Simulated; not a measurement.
**Pt: geometry relaxation**

The run: geometry relaxation of Pt (Fm-3m, 1 atom in the cell). Method and program: DFT, PBE, plane waves, PAW.

The structure was built on a prototype by a generator; it need not be a known phase.

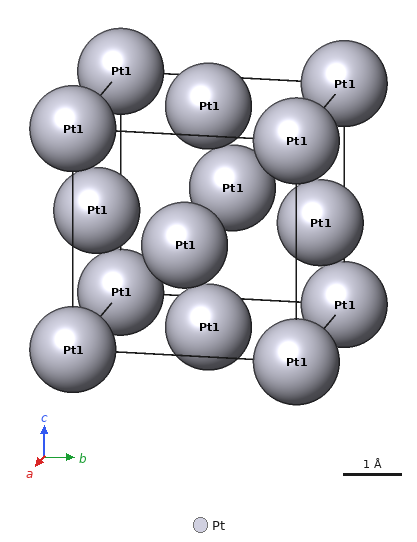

The starting structure (spheres-only view of the cell 4 times as large as that of the calculation, set on its symmetry axes, seen slightly off an axis; atoms are numbered from 1 in the order of the input).

Input file
```yaml
crystal:
  lattice:
    - [0.0, 1.9857740511, 1.9857740511]
    - [1.9857740511, 0.0, 1.9857740511]
    - [1.9857740511, 1.9857740511, 0.0]
  atoms:
    - { symbol: Pt, position: [0.0, 0.0, 0.0] }
kpoints:
  mp_grid: { grid: [19, 19, 19] }
scf:
  occupations: { method: fermi_dirac, width: 0.08 }
  max_iter: 75
hamiltonian:
  xc: pbe
  pseudopotentials: { kind: paw }
output:
  forcess: true
  stress: true
relax:
  f_tol: 0.005
  max_steps: 40
  cell: {}
```

Run on 1 thread of Intel Xeon (Sapphire Rapids), 64 GiB of memory available, shared host.

Run as:
```bash
dft run input.yaml --threads 1 --pin off --max-ram 3584MiB --backend cpu --events-out ev --progress --plain --runs-dir out
```

What the program printed
```
Error: YAML parse error: error: line 17 column 3: unknown field `forcess`, expected one of write_density, write_potential, write_potential_components, volumetric_format, write_bands, fatbands, populations, hubbard, elf, band_densities, bader, dos, optics, efg, charged_corrections, wannier, polarization, topological_invariants, transmission, current_voltage, crpa, pair_interaction, rpa_energy, embedding, core_levels, xc_energy_on_converged_density, boltztrap, local_orbitals, orbitals, eigenstates, states_by_energy, atomic_orbital_hamiltonian, active_space, given_orbital_levels, support_matrices, forces, stress, cutoff_correction, eigenvalues, band_residual_tolerance, publish_guard_bands
  --> <input>:17:3
   |
15 |   pseudopotentials: { kind: paw }
16 | output:
17 |   forcess: true
   |   ^ unknown field `forcess`, expected one of write_density, write_potential, write_potential_components, volumetric_format, write_bands, fatbands, populations, hubbard, elf, band_densities, bader, dos, optics, efg, charged_corrections, wannier, polarization, topological_invariants, transmission, current_voltage, crpa, pair_interaction, rpa_energy, embedding, core_levels, xc_energy_on_converged_density, boltztrap, local_orbitals, orbitals, eigenstates, states_by_energy, atomic_orbital_hamiltonian, active_space, given_orbital_levels, support_matrices, forces, stress, cutoff_correction, eigenvalues, band_residual_tolerance, publish_guard_bands
18 |   stress: true
19 | relax:
   |
```

What the run reported

| quantity | value |
| --- | --- |
| outcome | refused by the program |
| space group (tolerance 0.01 Å) | Fm-3m (225) |

The input was spoiled on purpose: a misspelt key (`output.forces`). The program refused the input: “YAML parse error: error: line 17 column 3: unknown field `forcess`, expected one of write_density, write_potential, write_potential_components, volumetric_format, write_bands, fatbands, populations, hubbard, elf, band_densities, bader, dos, optics, efg, charged_corrections, wannier, polarization, …”

Cost: the run behind this lasted 0.03 s of wall time on one thread of Intel Xeon Platinum 8488C (Sapphire Rapids). The machine was shared with other jobs. The program was a development build.
